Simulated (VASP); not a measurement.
# BAs (F-43m) under biaxial strain in the (001) plane

Wanted: the response of BAs to biaxial strain in the (001) plane, as a table, with a fit that predicts a row left out.

Calculated with VASP 6.6.1; LDA; plane waves and PAW (B, As), in the first sound run; inputs show where later runs differ.

**1. The structure**

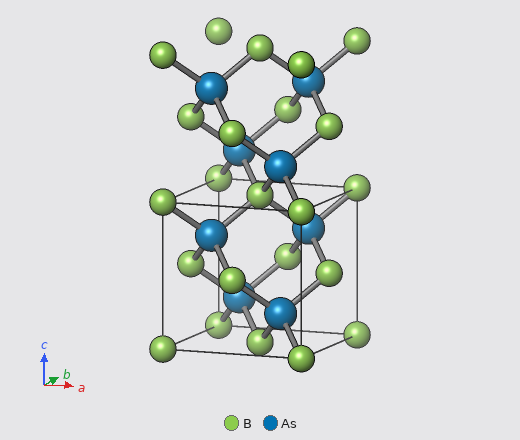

The starting structure, seen slightly off an axis (boron green, arsenic blue). 1×1×2 cells are drawn. This picture shows the conventional cell, with its axes. Bonds to atoms that aren't drawn are left out. Some periodic images of atoms are drawn too.

**2. Relax the crystal, LDA**

The series starts from the cell that this level prefers, so that zero strain is near zero stress.

This step took 2 runs in a row; the last is shown.

Level: LDA; plane waves and PAW (B, As).

Contents of INCAR:

```
SYSTEM = BAs
PREC = Accurate
ENCUT = 480
EDIFF = 1E-07
NELM = 120
ISMEAR = 0
SIGMA = 0.02
LREAL = .FALSE.
ALGO = Normal
GGA = CA
NBANDS = 10
LASPH = .TRUE.
LORBIT = 11
LWAVE = .FALSE.
LCHARG = .FALSE.
KPAR = 8
IBRION = 2
NSW = 40
ISIF = 3
EDIFFG = -0.005
POTIM = 0.4
```

Contents of POSCAR:

```
BAs
1.0
    0.0000000000      2.3711864422      2.3711864422
    2.3711864422      0.0000000000      2.3711864422
    2.3711864422      2.3711864422      0.0000000000
B As
1 1
Direct
    0.0000000000      0.0000000000      0.0000000000
    0.2500000000      0.2500000000      0.2500000000
```

Contents of KPOINTS:

```
Automatic mesh
0
Gamma
11 11 11
0 0 0
```

Potentials, in the order of the species: B and As (LDA family, release 64).

Run with:

```sh
> mpirun -np 8 vasp_std
```

Log:

```text
[banner, memory and clock lines left out]
running    8 mpi-ranks, on    1 nodes
[...]
|                                                                             |
|           W    W    AA    RRRRR   N    N  II  N    N   GGGG   !!!           |
|           W    W   A  A   R    R  NN   N  II  NN   N  G    G  !!!           |
|           W    W  A    A  R    R  N N  N  II  N N  N  G       !!!           |
|           W WW W  AAAAAA  RRRRR   N  N N  II  N  N N  G  GGG   !            |
|           WW  WW  A    A  R   R   N   NN  II  N   NN  G    G                |
|           W    W  A    A  R    R  N    N  II  N    N   GGGG   !!!           |
|                                                                             |
|     For optimal performance we recommend to set                             |
|       NCORE = 2 up to number-of-cores-per-socket                            |
|     NCORE specifies how many cores store one orbital (NPAR=cpu/NCORE).      |
|     This setting can greatly improve the performance of VASP for DFT.       |
[...]
|     Unfortunately you need to use the default for GW and RPA                |
|     calculations (for HF NCORE is supported but not extensively tested      |
|     yet).                                                                   |
|                                                                             |

 LDA part: xc-table for (Slater(with rela. corr.)+CA(PZ))
 , standard interpolation
 POSCAR, INCAR and KPOINTS ok, starting setup
[...]
entering main loop
       N       E                     dE             d eps       ncg     rms          rms(c)
DAV:   1     0.116236973720E+02    0.11624E+02   -0.37856E+03  1120   0.671E+02
DAV:   2    -0.129845126788E+02   -0.24608E+02   -0.23448E+02  1546   0.106E+02
DAV:   3    -0.136938673855E+02   -0.70935E+00   -0.70778E+00  1340   0.180E+01
DAV:   4    -0.136959049852E+02   -0.20376E-02   -0.20375E-02  1350   0.105E+00
[...]
DAV:  11    -0.129262887899E+02   -0.13916E-05   -0.16086E-06  1362   0.929E-03    0.130E-02
DAV:  12    -0.129262886184E+02    0.17144E-06   -0.80753E-07  1244   0.399E-03    0.292E-03
DAV:  13    -0.129262886225E+02   -0.40220E-08   -0.29092E-08   710   0.126E-03
   1 F= -.12926289E+02 E0= -.12926289E+02  d E =-.129263E+02
[...]
reached required accuracy - stopping structural energy minimisation
```

The job ended after 1.6 s (8 MPI ranks of Intel Xeon 6975P-C (Granite Rapids), shared host; peak memory 1 GiB).

The logs omit lines about the potential files and the build; timing stands in the text.

From OUTCAR (step 2):

```text
  Total        0.0001635      0.0001635      0.0001635     -0.0000000      0.0000000      0.0000000
  in kB        0.0098264      0.0098264      0.0098264     -0.0000000      0.0000000      0.0000000
  external PRESSURE =       0.0098264 kB  Pullay stress =       0.0000000 kB

 POSITION                                       TOTAL-FORCE (eV/Angst)
 -----------------------------------------------------------------------------------
      0.00000      0.00000      0.00000         0.000000      0.000000      0.000000
      1.18559      1.18559      1.18559        -0.000000     -0.000000     -0.000000
 -----------------------------------------------------------------------------------
    total drift:                                0.000000      0.000000      0.000000

  FREE ENERGIE OF THE ION-ELECTRON SYSTEM (eV)
  ---------------------------------------------------
  free  energy   TOTEN  =       -12.9262886225 eV

  energy  without entropy=      -12.9262886225  energy(sigma->0) =      -12.92628862

 reached required accuracy - stopping structural energy minimisation

[... 3 further parts left out ...]
[key lines of the parts left out:]
E-fermi :   6.5873
```

Read from the output:

* energy(sigma→0) of the program: -12.9263 eV
* stress, compression positive: xx, yy, zz 0.00, 0.00, 0.00 GPa
* volume: 26.664 Å³
* ionic steps: 1

**3. Strain along the normal, LDA**

One member in full: the plane is strained by 2 %, and the strain along the normal is moved by secant steps until the normal stress is under 0.012 GPa or five steps are spent; the atoms relax at each step.

This step took 3 runs, each at a new trial strain with the atoms of the one before; the last is shown.

Level: LDA; plane waves and PAW (B, As); cell typed or built by script.

INCAR: that of step 2 with these lines changed.

```diff
@@ -15,7 +15,7 @@
 LCHARG = .FALSE.
-KPAR = 8
-IBRION = 2
-NSW = 40
-ISIF = 3
-EDIFFG = -0.005
-POTIM = 0.4
+KPAR = 2
+IBRION = 1
+NSW = 25
+ISIF = 2
+EDIFFG = -0.004
+POTIM = 0.3
```

Contents of POSCAR:

```
BAs
1.0
    0.0000000000      2.4186101710      2.3457259980
    2.4186101710      0.0000000000      2.3457259980
    2.4186101710      2.4186101710      0.0000000000
B As
1 1
Direct
    0.0000000000      0.0000000000      0.0000000000
    0.2500000000      0.2500000000      0.2500000000
```

KPOINTS is that of step 2.

Run with:

```sh
> mpirun -np 2 vasp_std
```

Log:

```text
[banner, memory and clock lines left out]
running    2 mpi-ranks, on    1 nodes
[...]
LDA part: xc-table for (Slater(with rela. corr.)+CA(PZ))
 , standard interpolation
 POSCAR, INCAR and KPOINTS ok, starting setup
[...]
entering main loop
       N       E                     dE             d eps       ncg     rms          rms(c)
DAV:   1     0.943665473654E+01    0.94367E+01   -0.36334E+03  2520   0.654E+02
DAV:   2    -0.130171389369E+02   -0.22454E+02   -0.21504E+02  3496   0.103E+02
DAV:   3    -0.136103703486E+02   -0.59323E+00   -0.59202E+00  2924   0.165E+01
DAV:   4    -0.136121931957E+02   -0.18228E-02   -0.18227E-02  3158   0.102E+00
[...]
DAV:  11    -0.129057929336E+02   -0.13796E-05   -0.14815E-06  3036   0.915E-03    0.122E-02
DAV:  12    -0.129057927725E+02    0.16107E-06   -0.84368E-07  2790   0.403E-03    0.272E-03
DAV:  13    -0.129057927748E+02   -0.23264E-08   -0.30416E-08  1608   0.129E-03
   1 F= -.12905793E+02 E0= -.12905793E+02  d E =-.129058E+02
 BRION: g(F)=  0.113E-46 g(S)=  0.000E+00
 reached required accuracy - stopping structural energy minimisation
```

Elapsed: 4.6 s, on 2 MPI ranks; peak memory 0.28 GiB; 8.1 s of CPU time.

From OUTCAR (step 3):

```text
  Total       -1.0308934     -1.0308934      0.0000511      0.0000000      0.0000000     -0.0000000
  in kB      -60.1845899    -60.1845899      0.0029818      0.0000000      0.0000000     -0.0000000
  external PRESSURE =     -40.1220660 kB  Pullay stress =       0.0000000 kB

 POSITION                                       TOTAL-FORCE (eV/Angst)
 -----------------------------------------------------------------------------------
      0.00000      0.00000      0.00000        -0.000000     -0.000000     -0.000000
      1.20931      1.20931      1.17286         0.000000      0.000000      0.000000
 -----------------------------------------------------------------------------------
    total drift:                                0.000000      0.000000     -0.000000

  FREE ENERGIE OF THE ION-ELECTRON SYSTEM (eV)
  ---------------------------------------------------
  free  energy   TOTEN  =       -12.9057927748 eV

  energy  without entropy=      -12.9057927748  energy(sigma->0) =      -12.90579277

[... 1 part as in an earlier step ...]

[... 3 further parts left out ...]
[key lines of the parts left out:]
E-fermi :   6.4275
```

Numbers from this step:

- energy(sigma→0) of the program: -12.9058 eV
- stress, compression positive: xx, yy, zz -6.02, -6.02, 0.00 GPa
- ionic steps: 1

**4. Band edges, TB-mBJ with spin-orbit coupling**

Short lines in KPOINTS_OPT sample the zone centre along and across the axis, for masses, and the other valleys.

Level: TB-mBJ, spin-orbit coupling; plane waves and PAW (B, As); cell typed or built by script.

Contents of INCAR:

```
SYSTEM = BAs
PREC = Accurate
ENCUT = 480
EDIFF = 1E-06
NELM = 150
ISMEAR = 0
SIGMA = 0.02
LREAL = .FALSE.
ALGO = Normal
METAGGA = MBJ
LASPH = .TRUE.
LNONCOLLINEAR = .TRUE.
MAGMOM = 0 0 0 0 0 0
NBANDS = 18
GGA_COMPAT = .FALSE.
LSORBIT = .TRUE.
LWAVE = .FALSE.
LCHARG = .FALSE.
KPAR = 2
```

POSCAR is that of step 3.

Contents of KPOINTS:

```
Automatic mesh
0
Gamma
9 9 9
0 0 0
```

Contents of KPOINTS_OPT:

```
Line mode
6
Line-mode
Reciprocal
  0.00000000   0.00000000   0.00000000
  0.01866669   0.01866669   0.00000000

  0.00000000   0.00000000   0.00000000
 -0.00000000  -0.01924669  -0.01924669

  0.31000000   0.31000000   0.00000000
  0.50000000   0.50000000   0.00000000

  0.00000000   0.31000000   0.31000000
  0.00000000   0.50000000   0.50000000

  0.45000000   0.45000000   0.45000000
  0.50000000   0.50000000   0.50000000

  0.45000000   0.00000000   0.00000000
  0.50000000   0.00000000   0.00000000

  0.42500000   0.42500000   0.00000000
  0.42500000   0.44424669   0.01924669

  0.50000000   0.50000000   0.50000000
  0.48639054   0.51360946   0.50000000
```

Run with:

```sh
> mpirun -np 2 vasp_ncl
```

Log:

```text
[banner, memory and clock lines left out]
running    2 mpi-ranks, on    1 nodes
[...]
|                                                                             |
|               ----> ADVICE to this user running VASP <----                  |
|                                                                             |
|     You enforced a specific xc type in the INCAR file but a different       |
|     [... a line on the potential file left out ...]
|     I HOPE YOU KNOW WHAT YOU ARE DOING!                                     |
|                                                                             |

 LDA part: xc-table for (None), standard interpolation
 POSCAR, INCAR and KPOINTS ok, starting setup
[...]
entering main loop
       N       E                     dE             d eps       ncg     rms          rms(c)
DAV:   1    -0.840271940817E+01   -0.84027E+01   -0.31790E+03  4140   0.742E+02
DAV:   2    -0.348388846110E+02   -0.26436E+02   -0.24111E+02  5692   0.130E+02
DAV:   3    -0.360229069624E+02   -0.11840E+01   -0.11727E+01  5050   0.248E+01
DAV:   4    -0.360277751877E+02   -0.48682E-02   -0.48660E-02  4832   0.176E+00
[...]
DAV:  29    -0.330398460929E+02    0.56778E-05   -0.75764E-10  2088   0.233E-04    0.558E-05
DAV:  30    -0.330398535673E+02   -0.74743E-05   -0.65790E-11  2088   0.805E-05    0.591E-05
DAV:  31    -0.330398542344E+02   -0.66711E-06   -0.10727E-11  2088   0.321E-05
   1 F= -.33039854E+02 E0= -.33039854E+02  d E =-.362641E-29  mag=    -0.0000     0.0000     0.0000
 Start KPOINTS_OPT (optional k-point list driver)
k-point batch [1-48\48]
       N       E                     dE             ncg
DAV:   1     0.171919018954E+04   -0.82579E+04     1728
DAV:   2     0.285691424392E+03   -0.14335E+04     2470
DAV:   3     0.227960753822E+03   -0.57731E+02     2072
DAV:   4     0.227709974945E+03   -0.25078E+00     2108
DAV:   5     0.227709170858E+03   -0.80409E-03     1934
DAV:   6     0.227709166824E+03   -0.40341E-05     1924
DAV:   7     0.227709166768E+03   -0.56152E-07     1522
```

Elapsed: 63 s, on 2 MPI ranks; peak memory 0.6 GiB; 2.1 min of CPU time.

From OUTCAR (step 4):

```text
  LATTYP: Found a body centered tetragonal cell.
 ALAT       =     3.4204313059
 C/A-ratio  =     1.3715966135

 Subroutine GETGRP returns: Found  8 space group operations
 (whereof  8 operations were pure point group operations)

The static configuration has the point symmetry D_2d.

 Found    115 irreducible k-points:

   k-points           NKPTS =    115   k-points in BZ     NKDIM =    115   number of bands    NBANDS=     18

   dimension x,y,z NGX =    24 NGY =   24 NGZ =   24
   dimension x,y,z NGXF=    48 NGYF=   48 NGZF=   48

   ENCUT  =  480.0 eV  35.28 Ry    5.94 a.u.   6.02  6.02  6.11*2*pi/ulx,y,z

   NELECT =       8.0000    total number of electrons

 E-fermi :   6.4925

 k-point     1 :       0.0000    0.0000    0.0000
  band No.  band energies     occupation
    ...
      4       5.9132      1.00000
      5       6.0748      1.00000
      6       6.0748      1.00000
      7       6.3419      1.00000
      8       6.3419      1.00000
      9       9.7310      0.00000
     10       9.7310      0.00000
     11       9.9547      0.00000
     12       9.9547      0.00000
     13      10.0348      0.00000
    ...

 k-point     2 :       0.1111    0.0000    0.0000
  band No.  band energies     occupation
    ...
      4       4.5582      1.00000
      5       5.6544      1.00000
      6       5.6598      1.00000
      7       5.9234      1.00000
      8       5.9334      1.00000
      9       9.9736      0.00000
     10      10.0294      0.00000
     11      10.3026      0.00000
     12      10.3637      0.00000
     13      10.4524      0.00000
    ...

  Total       10.4237961     10.4237961     11.9224275      0.0000000      0.0000000      0.0000000
  in kB      608.5516744    608.5516744    696.0432825      0.0000000      0.0000000      0.0000000
  external PRESSURE =     637.7155438 kB  Pullay stress =       0.0000000 kB

 POSITION                                       TOTAL-FORCE (eV/Angst)
 -----------------------------------------------------------------------------------
      0.00000      0.00000      0.00000        -0.000000     -0.000000     -0.000000
      1.20931      1.20931      1.17286         0.000000      0.000000      0.000000
 -----------------------------------------------------------------------------------
    total drift:                                0.000000      0.000000      0.000000

  FREE ENERGIE OF THE ION-ELECTRON SYSTEM (eV)
  ---------------------------------------------------
  free  energy   TOTEN  =       -33.0398542344 eV

  energy  without entropy=      -33.0398542344  energy(sigma->0) =      -33.03985423

 Spin-Orbit-Coupling matrix elements
 Ion:    1  E_soc:     -0.0000080
 Ion:    2  E_soc:     -0.0205147

[... 1 part as in an earlier step ...]

[... 7 further parts left out ...]
```

**5. Band edges, r2SCAN with spin-orbit coupling**

Short lines in KPOINTS_OPT sample the zone centre along and across the axis, for masses, and the other valleys.

Level: r2SCAN, spin-orbit coupling; plane waves and PAW (B, As); cell typed or built by script.

INCAR: that of step 4 with these lines changed.

```diff
@@ -4,3 +4,3 @@
 EDIFF = 1E-06
-NELM = 150
+NELM = 100
 ISMEAR = 0
@@ -9,3 +9,3 @@
 ALGO = Normal
-METAGGA = MBJ
+METAGGA = R2SCAN
 LASPH = .TRUE.
```

POSCAR is that of step 4.

KPOINTS is that of step 4.

KPOINTS_OPT is that of step 4.

Run with:

```sh
> mpirun -np 2 vasp_ncl
```

Log:

```text
[banner, memory and clock lines left out]
running    2 mpi-ranks, on    1 nodes
[...]
[... a notice as in an earlier step ...]

 LDA part: xc-table for (None), standard interpolation
 POSCAR, INCAR and KPOINTS ok, starting setup
[...]
entering main loop
       N       E                     dE             d eps       ncg     rms          rms(c)
DAV:   1    -0.142235856108E+03   -0.14224E+03   -0.32628E+03  4140   0.757E+02
DAV:   2    -0.170656667989E+03   -0.28421E+02   -0.25919E+02  5778   0.137E+02
DAV:   3    -0.171987019493E+03   -0.13304E+01   -0.13177E+01  5036   0.271E+01
DAV:   4    -0.171993170727E+03   -0.61512E-02   -0.61488E-02  4852   0.212E+00
[...]
DAV:  10    -0.170387129375E+03   -0.47441E-04   -0.39691E-05  4560   0.601E-02    0.417E-02
DAV:  11    -0.170387136578E+03   -0.72032E-05   -0.61794E-06  4520   0.275E-02    0.953E-03
DAV:  12    -0.170387136279E+03    0.29919E-06   -0.48063E-07  3714   0.871E-03
   1 F= -.17038714E+03 E0= -.17038714E+03  d E =-.179374E-33  mag=    -0.0000    -0.0000     0.0000
 Start KPOINTS_OPT (optional k-point list driver)
k-point batch [1-48\48]
       N       E                     dE             ncg
DAV:   1     0.165031029256E+04   -0.83267E+04     1728
DAV:   2     0.180821650850E+03   -0.14695E+04     2468
DAV:   3     0.119713945019E+03   -0.61108E+02     2040
DAV:   4     0.119439528253E+03   -0.27442E+00     2046
DAV:   5     0.119438645335E+03   -0.88292E-03     1918
DAV:   6     0.119438640906E+03   -0.44286E-05     1884
DAV:   7     0.119438640842E+03   -0.64556E-07     1564
```

The job ended after 86 s (2 MPI ranks; peak memory 0.55 GiB; 2.8 min of CPU time).

(Continued in part 2 of 2.)

[Lines on the potential files, build, host, timing and source positions are cut from VASP's logs without a mark.]

[Logs are printed without paths, hosts, clocks, repeated set-up lines and the standing remarks that a program may print on its own settings, such as how far it seeks lower states.]

[Hosts, paths, dates, database ids (printed as entryN), source tags and the programs' standing remarks are cut or masked in the printed files.]

[In band tables of VASP the shares of atoms and orbitals are scaled to a sum of 1 inside the atoms' spheres.]
